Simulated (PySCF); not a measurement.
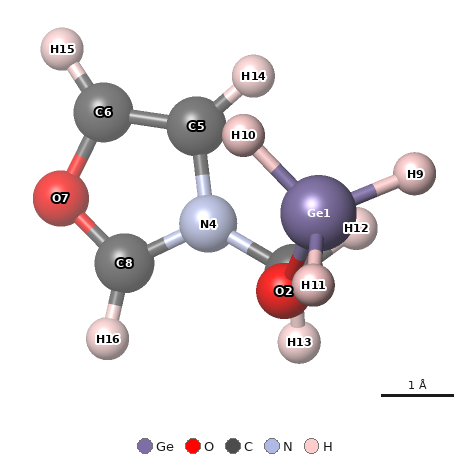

Figure 1. The structure as given in the input (ball-and-stick view, seen at a tilt; atoms are numbered from 1 in the order of the input). Sticks mark near contacts. Bond lengths as drawn: C–C 1.36 Å, C–H 1.07 to 1.10 Å, C–N 1.32 to 1.48 Å, C–O 1.30 to 1.36 Å, Ge–H 1.48 to 1.51 Å and Ge–O 1.83 Å.

Run report: C$_{4}$H$_{8}$GeNO$_{2}$ (charge +1), spin–spin coupling calculation

C$_{4}$H$_{8}$GeNO$_{2}$, charge +1, SMILES [GeH3][O]C[n+]1ccoc1, computed with CAM-B3LYP/6-31G indirect spin-spin coupling, non-relativistic, gas phase (PySCF 2.14.0).

The geometry comes from this level: GFN2-xTB.

**Input**
```
{"job": {"kind": "j", "xc": "CAM-B3LYP", "basis": "6-31G"}, "charge": 1, "multiplicity": 1}
Ge     2.628148     0.424268     0.257139
O      1.382787    -0.908057     0.377973
C      0.384270    -1.199466    -0.500525
N     -0.820970    -0.425292    -0.144984
C     -1.178240     0.796700    -0.649513
C     -2.262170     1.194914     0.066459
O     -2.537207     0.246055     0.974262
C     -1.664765    -0.702659     0.832596
H      3.057984     0.420661    -1.177429
H      1.889988     1.691150     0.604877
H      3.568362    -0.074796     1.281791
H      0.621301    -0.954933    -1.544168
H      0.125297    -2.263240    -0.417396
H     -0.654156     1.271783    -1.455249
H     -2.881402     2.071221     0.025377
H     -1.666825    -1.579366     1.457376
```

The first line tells a small driver script what to run in PySCF; the rest is the geometry in Å.

Machine: 1 CPU thread, shared host.

Launched with:
```bash
OMP_NUM_THREADS=1 python <driver script> task.json out
```

**Log**
```
coarse grid: 63392 points
cycle   1  E = -2438.4620116090  dE =  1.625e+00  |g| = 8.485e-01  |ddm| = 3.969e+00
cycle   2  E = -2438.3217025606  dE =  1.403e-01  |g| = 1.262e+00  |ddm| = 2.154e+00
cycle   3  E = -2438.6259384337  dE = -3.042e-01  |g| = 8.153e-02  |ddm| = 1.233e+00
cycle   4  E = -2438.6269773910  dE = -1.039e-03  |g| = 5.138e-02  |ddm| = 1.233e-01
cycle   5  E = -2438.6275623861  dE = -5.850e-04  |g| = 1.560e-02  |ddm| = 5.657e-02
cycle   6  E = -2438.6276189767  dE = -5.659e-05  |g| = 3.566e-03  |ddm| = 1.633e-02
cycle   7  E = -2438.6276216503  dE = -2.674e-06  |g| = 1.554e-03  |ddm| = 4.588e-03
final grid: 134256 points
cycle   8  E = -2438.6276274794  dE =  1.291e-07  |g| = 2.164e-03  |ddm| = 3.110e-03
cycle   9  E = -2438.6276265787  dE =  9.007e-07  |g| = 3.088e-03  |ddm| = 3.703e-03
cycle  10  E = -2438.6276283600  dE = -1.781e-06  |g| = 1.670e-04  |ddm| = 2.220e-03
cycle  11  E = -2438.6276283677  dE = -7.734e-09  |g| = 6.503e-05  |ddm| = 2.114e-04
cycle  12  E = -2438.6276283693  dE = -1.599e-09  |g| = 2.509e-05  |ddm| = 1.097e-04
cycle  13  E = -2438.6276283695  dE = -2.069e-10  |g| = 6.700e-06  |ddm| = 4.606e-05
```

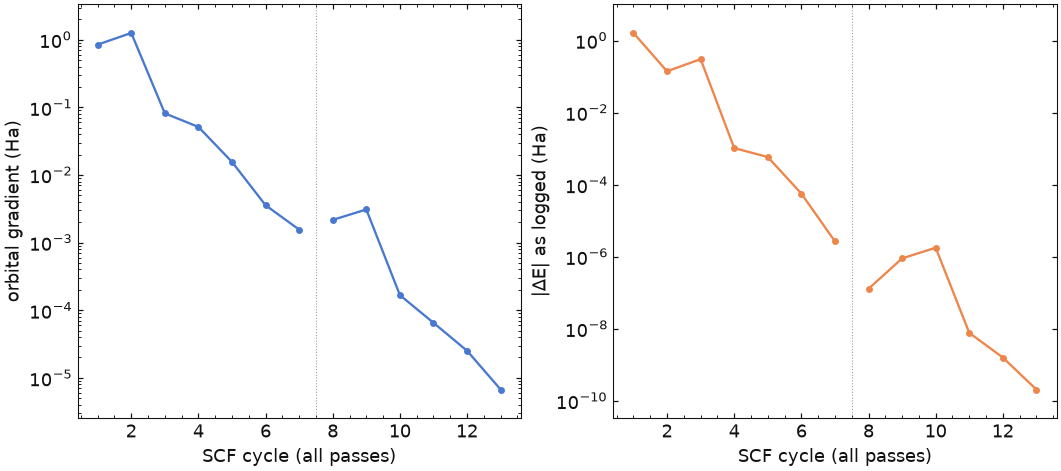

Figure 2. Convergence of the self-consistent field: orbital gradient and size of the energy change against the SCF cycle. The dotted line marks the change from a coarse to the final integration grid. The first 7 cycles use a coarse grid, the final grid takes over at cycle 8, and the field converges after 13 cycles in all.

```
converged SCF energy = -2438.6276283695

Indirect spin-spin couplings (Hz)
  i      j    bonds     total        FC       PSO       DSO        SD
  1 O    2 C    1     21.295    19.198     2.317    -0.219         -
  1 O    3 N    2      2.484     2.685    -0.305     0.029     0.075
  1 O    4 C    3      0.213     0.147     0.078    -0.012         -
  1 O    7 C    3     -0.228    -0.271     0.072    -0.029         -
  1 O    8 H    2     -1.965    -2.149    -0.075     0.259         -
  1 O    9 H    2     -4.085    -4.194    -0.138     0.247         -
  1 O   10 H    2    -16.143   -16.069    -0.189     0.115         -
  1 O   11 H    2     -2.428    -2.339    -0.026    -0.064         -
  1 O   12 H    2    -12.615   -12.374    -0.165    -0.077         -
  2 C    3 N    1     -7.982    -7.448     0.107    -0.155    -0.485
  2 C    4 C    2      0.672     0.856    -0.203     0.019         -
  2 C    5 C    3      2.118     2.187     0.005    -0.073         -
  2 C    6 O    3      0.528     0.348     0.137     0.043         -
  2 C    7 C    2      1.703     1.893    -0.211     0.021         -
  2 C    8 H    3      0.357     0.364    -0.058     0.051         -
  2 C    9 H    3     -0.812    -0.579    -0.029    -0.204         -
  2 C   10 H    3      7.468     8.062     0.076    -0.670         -
  2 C   11 H    1    177.491   176.056     0.078     1.357         -
  2 C   12 H    1    188.914   187.588     0.049     1.276         -
  2 C   13 H    3      1.899     1.814    -0.058     0.143         -
  2 C   14 H    4     -0.238    -0.003     0.115    -0.350         -
  2 C   15 H    3      1.398     1.366    -0.057     0.089         -
  3 N    4 C    1    -16.259   -18.714     2.854    -0.149    -0.250
  3 N    5 C    2     -0.150    -0.554     0.094    -0.018     0.328
  3 N    6 O    2     -2.016    -0.773    -1.532     0.004     0.284
  3 N    7 C    1    -19.894   -23.438     4.902    -0.156    -1.202
  3 N    8 H    4     -0.156    -0.193    -0.010     0.044     0.004
  3 N    9 H    4     -0.204    -0.108    -0.001    -0.111     0.016
  3 N   10 H    4      0.195     0.055    -0.040     0.171     0.008
  3 N   11 H    2     -2.206    -2.116     0.035    -0.114    -0.011
  3 N   12 H    2     -1.133    -1.103     0.053    -0.091     0.008
  3 N   13 H    2     -2.505    -2.987     0.443     0.048    -0.009
  3 N   14 H    3     -2.399    -2.663     0.035     0.215     0.014
  3 N   15 H    2     -3.876    -4.640     0.619     0.099     0.046
  4 C    5 C    1     84.917    92.357    -7.734     0.293         -
  4 C    6 O    2      1.825     0.706     1.121    -0.002         -
  4 C    7 C    2     -0.850    -0.730    -0.133     0.013         -
  4 C    9 H    5      0.734     0.377    -0.087     0.444         -
  4 C   10 H    5     -0.165     0.216     0.058    -0.439         -
  4 C   11 H    3      3.057     3.003    -0.204     0.257         -
  4 C   12 H    3      5.669     5.973     0.078    -0.382         -
  4 C   13 H    1    204.888   203.726    -0.012     1.174         -
  4 C   14 H    2      7.454     8.643    -0.754    -0.435         -
  4 C   15 H    3      3.390     3.957     0.067    -0.634         -
  5 C    6 O    1     19.248    12.895     6.522    -0.170         -
  5 C    7 C    2     -0.077     0.520    -0.580    -0.017         -
  5 C    9 H    6      0.409     0.200     0.004     0.204         -
  5 C   11 H    4     -0.501    -0.370     0.114    -0.245         -
  5 C   13 H    2      5.377     6.694    -0.939    -0.378         -
  5 C   14 H    1    221.157   220.295    -0.194     1.056         -
  5 C   15 H    3      4.853     5.512     0.047    -0.705         -
  6 O    7 C    1     19.120     9.980     9.323    -0.183         -
  6 O   12 H    4      0.184    -0.006     0.039     0.152         -
  6 O   13 H    3     -2.254    -2.728     0.156     0.318         -
  6 O   14 H    2    -16.888   -18.010     0.968     0.154         -
  6 O   15 H    2    -16.954   -18.295     1.158     0.182         -
  7 C    8 H    5     -0.225     0.003     0.070    -0.298         -
  7 C   11 H    3      7.509     7.778     0.121    -0.390         -
  7 C   12 H    3      2.631     2.656    -0.230     0.205         -
  7 C   13 H    3      4.486     4.980     0.106    -0.600         -
  7 C   14 H    3      5.328     5.950     0.077    -0.699         -
  7 C   15 H    1    240.780   239.646    -0.130     1.264         -
  8 H    9 H    2     20.829    25.188     0.454    -4.813         -
  8 H   10 H    2     15.255    21.066     0.678    -6.490         -
  8 H   11 H    4      2.153     0.549    -0.585     2.189         -
  8 H   12 H    4     -0.973    -0.307     0.318    -0.984         -
  8 H   13 H    6      0.677     0.013    -0.277     0.941         -
  8 H   14 H    7     -0.495     0.004     0.202    -0.702         -
  8 H   15 H    6     -0.947     0.001     0.321    -1.268         -
  9 H   10 H    2     16.696    21.947     0.593    -5.843         -
  9 H   11 H    4     -0.809    -0.100     0.080    -0.789         -
  9 H   12 H    4     -0.608     0.821     0.511    -1.940         -
  9 H   13 H    6      1.740     0.429    -0.401     1.711         -
  9 H   14 H    7      0.314    -0.049     0.024     0.339         -
  9 H   15 H    6     -0.211     0.022     0.161    -0.394         -
 10 H   11 H    4     -2.606    -0.258     0.408    -2.756         -
 10 H   12 H    4     -1.582    -0.361     0.326    -1.547         -
 10 H   13 H    6     -1.543     0.248     0.285    -2.076         -
 10 H   14 H    7     -0.942    -0.037     0.247    -1.151         -
 10 H   15 H    6     -0.562    -0.078     0.122    -0.605         -
 11 H   12 H    2    -16.113   -15.520     0.802    -1.396         -
 11 H   13 H    4      0.985    -0.241    -0.647     1.873         -
 11 H   14 H    5     -0.516     0.143     0.421    -1.080         -
 11 H   15 H    4     -1.279    -0.395     0.624    -1.507         -
 12 H   13 H    4     -0.958    -0.169     0.575    -1.364         -
 12 H   14 H    5     -0.275     0.656     0.526    -1.457         -
 12 H   15 H    4      0.495    -0.351    -0.478     1.325         -
 13 H   14 H    3      2.574     3.340     0.363    -1.129         -
 13 H   15 H    4     -1.024     0.518     0.786    -2.328         -
 14 H   15 H    4     -0.547     1.119     0.748    -2.413         -
```

**Results in brief**

```json
{"quantity": "outcome", "value": "converged"}
{"quantity": "total energy", "value": "−2438.627628 hartree"}
{"quantity": "HOMO", "value": "−13.66 eV"}
{"quantity": "LUMO", "value": "−4.90 eV"}
{"quantity": "wall time", "value": "27 s"}
{"quantity": "peak memory", "value": "0.84 GiB"}
```

**Remarks**

Settings chosen away from the usual ones: CAM-B3LYP/6-31G. Spin–orbit coupling is left out, which matters for the heavy atoms.

Hardware used: one thread of Intel Xeon Platinum 8488C. The machine was shared with other jobs.
